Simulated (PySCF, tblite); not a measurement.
# C6H13NO: Lewis adducts, NMR shifts, part 2 of 3

tblite 0.8.0 and PySCF 2.14.0. Atoms count from 0. The steps go on from the part before.

## 7. Harmonic vibrations with GFN2-xTB

What the job is given:

```
{"job": {"kind": "ir", "xc": "GFN2-xTB", "basis": "xTB"}, "charge": -1, "multiplicity": 1}
C      3.336724     0.397681    -0.118800
C      2.099096     0.365157     0.843312
O      1.695450     1.496135     1.284563
N      1.038982    -0.392599     0.022347
C     -0.258172    -0.306430     0.636150
C     -1.387865    -0.470274    -0.390912
C     -2.753955    -0.424568     0.289470
C     -1.268030     0.615451    -1.453569
H      3.619505    -0.606350    -0.441160
H      4.176249     0.857675     0.400297
H      3.085807     0.999159    -0.989060
H      1.333904    -1.362464    -0.076733
H     -0.279643     0.701805     1.071677
H     -0.410472    -1.040280     1.456732
H     -1.270878    -1.449314    -0.876804
H     -2.877211     0.523990     0.808125
H     -3.557257    -0.527508    -0.441482
H     -2.848582    -1.226503     1.020662
H     -0.238830     0.638475    -1.799986
H     -1.498037     1.585240    -1.018621
H     -1.939983     0.432583    -2.294082
H      2.402463    -0.394861     1.686210
```

The log of the run:

```text
mode    cm-1     km/mol
  1      36.4      5.06
  2      54.7      8.59
  3      93.5      7.65
  4     172.5      5.44
  5     183.4      2.79
  6     191.5      1.60
  7     215.6      2.38
  8     286.1      4.41
  9     289.6      3.14
 10     375.2      2.79
 11     421.0      3.51
 12     456.2     10.78
 13     492.1      4.01
 14     561.5      2.38
 15     733.0    143.74
 16     839.1     51.57
 17     854.9     55.18
 18     873.3      5.29
 19     941.0      2.36
 20     945.5      8.49
 21     972.9      1.78
 22     990.4      1.27
 23     999.9     87.14
 24    1034.6    103.84
 25    1120.8      9.89
 26    1135.1    145.63
 27    1156.6     12.89
 28    1181.0      2.34
 29    1219.2     20.44
 30    1273.7    152.06
 31    1301.7     46.12
 32    1310.1    124.17
 33    1331.5     37.96
 34    1338.1      6.52
 35    1347.2     14.27
 36    1369.4      6.68
 37    1390.9      4.61
 38    1404.1     73.67
 39    1406.8    238.03
 40    1467.1      5.09
 41    1486.5      1.49
 42    1496.6      4.45
 43    1502.8      5.16
 44    1505.4      6.24
 45    1507.7      0.05
 46    1514.2      1.96
 47    1976.4    676.81
 48    2701.1    232.12
 49    2875.9     74.77
 50    2897.4     42.38
 51    2947.2    128.59
 52    2972.8     54.32
 53    2984.1    152.65
 54    3000.1     95.69
 55    3007.1     64.27
 56    3021.0     67.04
 57    3025.5     22.01
 58    3034.2     63.87
 59    3054.0      9.73
 60    3291.2     86.11
ZPE 499.851  H(298)-E 529.888  G(298)-E 408.305 kJ/mol  S 407.79 J/(mol K)
```

Which atoms move in the most intense modes:

```
cm⁻¹  km/mol                       atoms
 733   143.7   C1 32 %, N3 31 %, H9 12 %
1135   145.6  N3 26 %, C4 18 %, H11 13 %
1274   152.1           H21 51 %, C1 14 %
1407   238.0           H21 29 %, C1 19 %
1976   676.8                    H21 95 %
2701   232.1                    H13 94 %
2947   128.6                     H8 93 %
2984   152.7                    H16 82 %
```

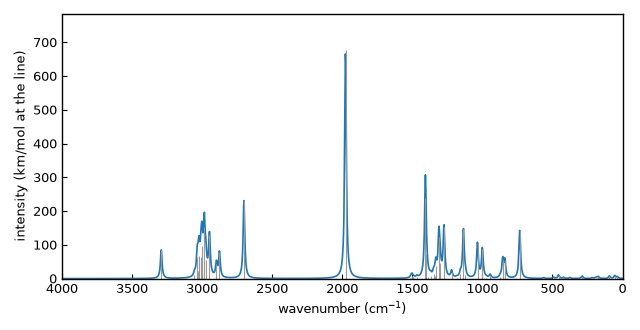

The infrared spectrum from these modes, unscaled. Lines are broadened to a width of 14 cm⁻¹ (Lorentzian).

## 8. Optimising the geometry at PBE0-D3(BJ)/ma-def2-SVP

This step treats C6H14NO−, `CC(C)CN[C@@H](C)[O-]`.

Settings changed since step 7:

```diff
@@ -1,2 +1,2 @@
-{"job": {"kind": "ir", "xc": "GFN2-xTB", "basis": "xTB"}, "charge": -1, "multiplicity": 1}
+{"job": {"xc": "PBE0", "basis": "ma-def2-SVP", "d3": "d3bj", "grid": 1, "kind": "geom"}, "charge": -1, "multiplicity": 1}
 C      3.336724     0.397681    -0.118800
```

The log of the run:

```text
step   0  E = -366.37137670  max force = 0.024480
step   1  E = -366.37424867  max force = 0.005327
step   2  E = -366.37437424  max force = 0.002000
step   3  E = -366.37437409  max force = 0.000826
step   4  E = -366.37438782  max force = 0.001211
step   5  E = -366.37439691  max force = 0.000447
optimisation converged
```

It took 1.7 min on 1 thread of Arm Neoverse V2, shared host; peak memory 0.96 GiB.

Along the way:

```
step  energy from step 0 (eV)  largest force component (eV/Å)
   0                   0.0000                          1.2588
   1                  -0.0782                          0.2739
   2                  -0.0816                          0.1028
   3                  -0.0816                          0.0425
   4                  -0.0819                          0.0623
   5                  -0.0822                          0.0230
```

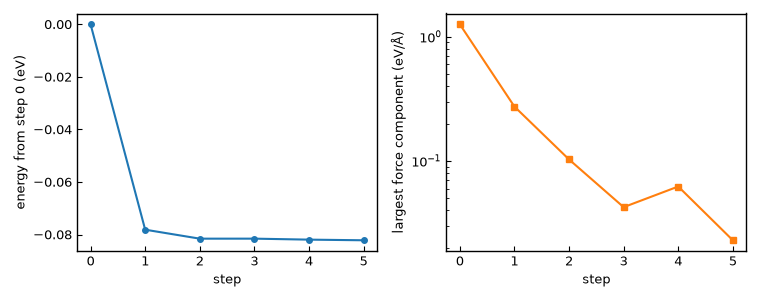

Energy and largest force along the relaxation.

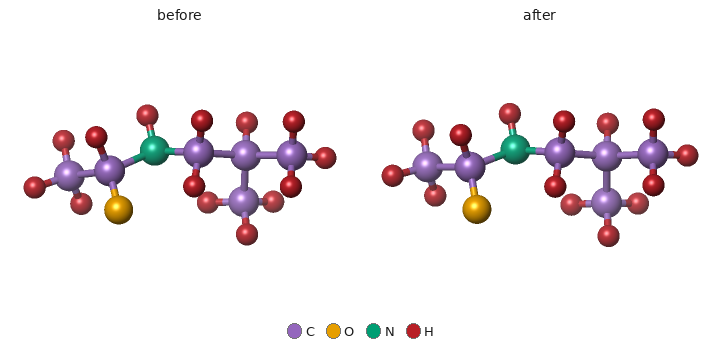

Before and after, at one scale.

Distances of close pairs at the start and the end, largest changes first:

```
  bond  before (Å)  after (Å)  change (Å)
 C1–O2       1.279      1.306      +0.026
 C0–C1       1.568      1.544      -0.024
 C1–N3       1.540      1.520      -0.020
C1–H21       1.175      1.157      -0.018
 C0–H8       1.092      1.109      +0.017
C7–H19       1.087      1.103      +0.016
C0–H10       1.087      1.103      +0.016
C6–H15       1.088      1.104      +0.016
```

The final coordinates are the input of the step that follows.

```
                         at the end point                value
  point group (found at 0.08 Å tolerance)                   C1
rotational constants (GHz, main isotopes)  4.165, 0.929, 0.901
```

## 9. Single point (C₆H₁₄NO−): wB97X-D3(BJ)/ma-def2-SVP

Geometry: PBE0-D3(BJ)/ma-def2-SVP.

What the job is given:

```
{"job": {"kind": "sp", "xc": "wB97X", "basis": "ma-def2-SVP", "d3": "d3bj", "grid": 2}, "charge": -1, "multiplicity": 1}
C      3.406388     0.231801    -0.007886
C      2.118099     0.321228     0.839208
O      1.781277     1.529282     1.201931
N      1.046298    -0.369367     0.011648
C     -0.261176    -0.249604     0.591452
C     -1.396621    -0.396028    -0.427002
C     -2.753276    -0.409820     0.267759
C     -1.320510     0.696952    -1.484537
H      3.648273    -0.805345    -0.315915
H      4.250315     0.627842     0.579884
H      3.279179     0.854642    -0.909413
H      1.295844    -1.352570    -0.098377
H     -0.283231     0.762624     1.040293
H     -0.441687    -0.970516     1.428415
H     -1.267624    -1.372282    -0.938009
H     -2.921327     0.538989     0.806251
H     -3.581902    -0.537986    -0.449946
H     -2.817999    -1.223650     1.009657
H     -0.303432     0.732179    -1.902047
H     -1.519455     1.683157    -1.031265
H     -2.050303     0.536957    -2.297708
H      2.301609    -0.391313     1.732034
```

The log of the run:

```text
coarse grid: 17344 points
cycle   1  E = -366.7125866222  dE =  9.594e-01  |g| = 9.383e-01  |ddm| = 5.332e+00
cycle   2  E = -366.3897331213  dE =  3.229e-01  |g| = 1.568e+00  |ddm| = 4.659e+01
cycle   3  E = -366.9126719844  dE = -5.229e-01  |g| = 1.382e-01  |ddm| = 4.420e+01
cycle   4  E = -366.9165919732  dE = -3.920e-03  |g| = 7.066e-02  |ddm| = 7.978e-01
cycle   5  E = -366.9177847238  dE = -1.193e-03  |g| = 1.269e-02  |ddm| = 5.153e-01
cycle   6  E = -366.9178483173  dE = -6.359e-05  |g| = 5.238e-03  |ddm| = 2.591e-01
cycle   7  E = -366.9178619456  dE = -1.363e-05  |g| = 1.175e-03  |ddm| = 1.216e-01
cycle   8  E = -366.9178640010  dE = -2.055e-06  |g| = 4.746e-04  |ddm| = 6.134e-02
final grid: 164656 points
cycle   9  E = -366.9664402766  dE = -2.973e-05  |g| = 5.379e-03  |ddm| = 6.070e-02
cycle  10  E = -366.9664385293  dE =  1.747e-06  |g| = 6.487e-03  |ddm| = 3.038e-02
cycle  11  E = -366.9664462958  dE = -7.766e-06  |g| = 4.715e-04  |ddm| = 1.925e-02
cycle  12  E = -366.9664463587  dE = -6.291e-08  |g| = 2.081e-04  |ddm| = 2.463e-03
cycle  13  E = -366.9664463768  dE = -1.811e-08  |g| = 3.771e-05  |ddm| = 1.673e-03
cycle  14  E = -366.9664463785  dE = -1.684e-09  |g| = 1.986e-05  |ddm| = 7.846e-04
converged SCF energy = -366.9664463785
```

It took 22 s on 1 thread of Arm Neoverse V2, shared host; peak memory 1 GiB.

## 10. Single point (C6H14NO−): wB97X-D3(BJ)/ma-def2-SVP in dichloromethane

Geometry: PBE0-D3(BJ)/ma-def2-SVP.

Settings changed since step 9:

```diff
@@ -1,2 +1,2 @@
-{"job": {"kind": "sp", "xc": "wB97X", "basis": "ma-def2-SVP", "d3": "d3bj", "grid": 2}, "charge": -1, "multiplicity": 1}
+{"job": {"kind": "sp", "xc": "wB97X", "basis": "ma-def2-SVP", "d3": "d3bj", "grid": 2, "solvent": "dichloromethane"}, "charge": -1, "multiplicity": 1}
 C      3.406388     0.231801    -0.007886
```

The log of the run:

```text
final grid: 164656 points
cycle   1  E = -367.0570612846  dE = -5.135e-03  |g| = 4.960e-02  |ddm| = 1.774e+00
cycle   2  E = -367.0574791133  dE = -4.178e-04  |g| = 4.808e-02  |ddm| = 2.886e-01
cycle   3  E = -367.0579386527  dE = -4.595e-04  |g| = 8.158e-03  |ddm| = 1.153e-01
cycle   4  E = -367.0579762270  dE = -3.757e-05  |g| = 4.248e-03  |ddm| = 6.397e-02
cycle   5  E = -367.0579840891  dE = -7.862e-06  |g| = 9.701e-04  |ddm| = 2.817e-02
cycle   6  E = -367.0579845728  dE = -4.837e-07  |g| = 3.718e-04  |ddm| = 7.173e-03
cycle   7  E = -367.0579846540  dE = -8.115e-08  |g| = 1.434e-04  |ddm| = 3.576e-03
cycle   8  E = -367.0579846716  dE = -1.762e-08  |g| = 3.362e-05  |ddm| = 1.820e-03
cycle   9  E = -367.0579846731  dE = -1.532e-09  |g| = 1.392e-05  |ddm| = 4.181e-04
converged SCF energy = -367.0579846731
```

It took 17 s on 1 thread of Arm Neoverse V2, shared host; peak memory 1.3 GiB.

## 11. Single point (C₆H₁₃NO): wB97X-D3(BJ)/ma-def2-SVP in dichloromethane

Geometry: PBE0-D3(BJ)/ma-def2-SVP.

What the job is given:

```
{"job": {"kind": "sp", "xc": "wB97X", "basis": "ma-def2-SVP", "d3": "d3bj", "grid": 2, "solvent": "dichloromethane"}, "charge": 0, "multiplicity": 1}
C      3.305797     0.293967    -0.166630
C      1.907311     0.563245     0.338917
O      1.568500     1.668109     0.723843
N      1.066544    -0.508069     0.343115
C     -0.303255    -0.434442     0.790267
C     -1.335159    -0.465828    -0.340637
C     -2.741400    -0.502132     0.245765
C     -1.156863     0.704520    -1.299516
H      3.464071    -0.736514    -0.514747
H      4.016873     0.510769     0.643512
H      3.523774     0.990346    -0.988376
H      1.409878    -1.388196    -0.016578
H     -0.398146     0.505233     1.356048
H     -0.497627    -1.264394     1.490912
H     -1.178016    -1.404162    -0.907005
H     -2.947446     0.411507     0.827620
H     -3.501661    -0.567298    -0.547429
H     -2.882192    -1.364610     0.916657
H     -0.141627     0.731403    -1.722385
H     -1.321347     1.663176    -0.782232
H     -1.869029     0.641343    -2.136707
```

The log of the run:

```text
final grid: 159288 points
cycle   1  E = -366.4006421064  dE = -1.622e-03  |g| = 3.895e-02  |ddm| = 5.874e-01
cycle   2  E = -366.4006620726  dE = -1.997e-05  |g| = 4.388e-02  |ddm| = 1.197e-01
cycle   3  E = -366.4010213374  dE = -3.593e-04  |g| = 5.115e-03  |ddm| = 6.136e-02
cycle   4  E = -366.4010358647  dE = -1.453e-05  |g| = 1.617e-03  |ddm| = 2.465e-02
cycle   5  E = -366.4010375298  dE = -1.665e-06  |g| = 5.744e-04  |ddm| = 7.259e-03
cycle   6  E = -366.4010376846  dE = -1.547e-07  |g| = 1.740e-04  |ddm| = 2.562e-03
cycle   7  E = -366.4010377058  dE = -2.123e-08  |g| = 9.021e-05  |ddm| = 1.637e-03
cycle   8  E = -366.4010377086  dE = -2.802e-09  |g| = 1.718e-05  |ddm| = 4.111e-04
converged SCF energy = -366.4010377086
```

Wall time 14 s (1 thread of Arm Neoverse V2, shared host); peak memory 1.3 GiB.

## 12. Lewis adducts: wB97X-D3(BJ)/ma-def2-SVP

This step combines the energies above: geometries from PBE0-D3(BJ)/ma-def2-SVP, zero-point and thermal terms from GFN2-xTB.

Settings changed since step 11:

```diff
@@ -1,2 +1,2 @@
-{"job": {"kind": "sp", "xc": "wB97X", "basis": "ma-def2-SVP", "d3": "d3bj", "grid": 2, "solvent": "dichloromethane"}, "charge": 0, "multiplicity": 1}
+{"job": {"kind": "la", "atoms": [1], "partners": ["H-", "F-"], "geom": {"xc": "PBE0", "basis": "ma-def2-SVP", "d3": "d3bj", "grid": 1}, "level": {"xc": "wB97X", "basis": "ma-def2-SVP", "d3": "d3bj", "solvents": ["dichloromethane"]}}, "charge": 0, "multiplicity": 1}
 C      3.305797     0.293967    -0.166630
```

Output (the driver's rows laid out field by field):

```text
Lewis adducts, wB97X-D3(BJ)/ma-def2-SVP // PBE0-D3(BJ)/ma-def2-SVP

row 1
  formula                 C6H14NO
  charge                  -1
  multiplicity            1
  smiles                  CC(C)CN[C@@H](C)[O-]
  kept                    yes
  pieces                  1
  point_group             C1
  partner                 H-
  start_atom              1
  bound_to                1 C 1.157
  nearest                 1 C 1.157
  parent_bonds_kept       yes
  electronic              98.7
  enthalpy                86.78
  free_energy             54.49
  solution                dichloromethane 3.02
  partner_charge          -0.038
```

It took 5.9 min on 1 thread of Arm Neoverse V2, shared host.

Some single points behind these values are not shown above.

Energy given off on binding (kJ/mol, gas phase, 298 K for the thermal columns):

```
partner  nearest atom  electronic  enthalpy  free energy
     H-    C1, 1.16 Å        98.7      86.8         54.5
```

Enthalpies in a continuum (kJ/mol, same sign): dichloromethane: H- 3.0.

## 13. NMR shifts: GIAO PBE0/pcSseg-1

Settings changed since step 12:

```diff
@@ -1,2 +1,2 @@
-{"job": {"kind": "la", "atoms": [1], "partners": ["H-", "F-"], "geom": {"xc": "PBE0", "basis": "ma-def2-SVP", "d3": "d3bj", "grid": 1}, "level": {"xc": "wB97X", "basis": "ma-def2-SVP", "d3": "d3bj", "solvents": ["dichloromethane"]}}, "charge": 0, "multiplicity": 1}
+{"job": {"kind": "nmr", "xc": "PBE0", "basis": "pcSseg-1", "pop": false}, "charge": 0, "multiplicity": 1}
 C      3.305797     0.293967    -0.166630
```

With the program's defaults for keys left out, this is: GIAO PBE0/pcSseg-1 NMR shielding, non-relativistic, gas phase.

The log of the run:

```text
coarse grid: 16728 points
cycle   1  E = -365.7742886481  dE =  8.987e-01  |g| = 8.850e-01  |ddm| = 3.838e+00
cycle   2  E = -365.2696034842  dE =  5.047e-01  |g| = 1.818e+00  |ddm| = 2.588e+00
cycle   3  E = -365.9269654348  dE = -6.574e-01  |g| = 2.338e-01  |ddm| = 2.019e+00
cycle   4  E = -365.9383998500  dE = -1.143e-02  |g| = 7.795e-02  |ddm| = 2.310e-01
cycle   5  E = -365.9396149195  dE = -1.215e-03  |g| = 2.200e-02  |ddm| = 6.344e-02
cycle   6  E = -365.9397156866  dE = -1.008e-04  |g| = 5.826e-03  |ddm| = 1.785e-02
cycle   7  E = -365.9397226663  dE = -6.980e-06  |g| = 1.286e-03  |ddm| = 4.911e-03
final grid: 159288 points
cycle   8  E = -365.9968786765  dE = -3.787e-05  |g| = 1.430e-02  |ddm| = 3.345e-02
cycle   9  E = -365.9967882035  dE =  9.047e-05  |g| = 2.595e-02  |ddm| = 2.932e-02
cycle  10  E = -365.9969199738  dE = -1.318e-04  |g| = 3.283e-03  |ddm| = 2.067e-02
cycle  11  E = -365.9969222987  dE = -2.325e-06  |g| = 2.360e-04  |ddm| = 2.658e-03
cycle  12  E = -365.9969223085  dE = -9.858e-09  |g| = 1.317e-04  |ddm| = 3.556e-04
cycle  13  E = -365.9969223124  dE = -3.859e-09  |g| = 2.488e-05  |ddm| = 1.214e-04
cycle  14  E = -365.9969223125  dE = -1.276e-10  |g| = 6.798e-06  |ddm| = 2.721e-05
converged SCF energy = -365.9969223125

GIAO shielding tensors (ppm)
atom      isotropic    diamagn.    paramagn.     s11        s22        s33       span
  0 C      160.677     249.438     -88.761    138.594    153.252    190.185     51.591
  1 C       15.209     246.876    -231.667    -75.776     26.863     94.539    170.315
  2 O      -76.178     404.885    -481.063   -390.085   -201.517    363.067    753.152
  3 N      126.185     331.550    -205.365     29.444    141.489    207.622    178.178
  4 C      137.912     248.133    -110.222    104.020    144.164    165.551     61.531
  5 C      150.799     247.436     -96.636    143.070    149.496    159.831     16.761
  6 C      162.713     246.311     -83.598    147.683    153.639    186.818     39.135
  7 C      164.172     249.071     -84.899    150.702    158.392    183.421     32.719
  8 H       30.104      29.487       0.618     25.842     30.057     34.414      8.572
  9 H       29.193      25.874       3.319     26.004     26.952     34.623      8.620
 10 H       29.197      27.574       1.623     26.192     27.203     34.196      8.004
 11 H       26.876      37.064     -10.188     20.830     29.105     30.692      9.862
 12 H       27.647      33.328      -5.681     23.547     28.851     30.544      6.998
 13 H       28.933      32.634      -3.701     22.260     29.939     34.599     12.340
 14 H       30.116      33.582      -3.466     26.761     28.590     34.996      8.235
 15 H       30.574      29.654       0.920     26.915     28.713     36.094      9.178
 16 H       30.209      28.512       1.697     25.918     27.638     37.072     11.154
 17 H       30.331      29.287       1.044     25.868     28.007     37.116     11.248
 18 H       30.005      33.070      -3.065     24.943     30.169     34.904      9.961
 19 H       30.616      31.860      -1.243     27.301     28.633     35.915      8.614
 20 H       30.490      30.610      -0.120     26.129     27.917     37.425     11.296
```

It took 23 s on 1 thread of Arm Neoverse V2, shared host; peak memory 1.1 GiB.

No reference compound was run at this level, so shieldings alone are listed. Atoms listed in one row are averaged.

```
                       atoms                                  environment  σ (ppm)
                          C1                        amide carbonyl carbon     15.2
                          C4                          sp3 CH2 bonded to N    137.9
                          C5                                       sp3 CH    150.8
                          C0                methyl carbon α to a carbonyl    160.7
                      C6, C7                                methyl carbon    163.4
                         H11           hydrogen on an amide-type nitrogen    26.88
                    H12, H13           hydrogen on an sp3 CH2 bonded to N    28.29
                 H8, H9, H10  hydrogen on a methyl carbon α to a carbonyl    29.50
                         H14                        hydrogen on an sp3 CH    30.12
H15, H16, H17, H18, H19, H20                  hydrogen on a methyl carbon    30.37
                          O2                   amide-type carbonyl oxygen    -76.2
                          N3                          amide-type nitrogen    126.2
```

(Continued in part 3 of 3.)
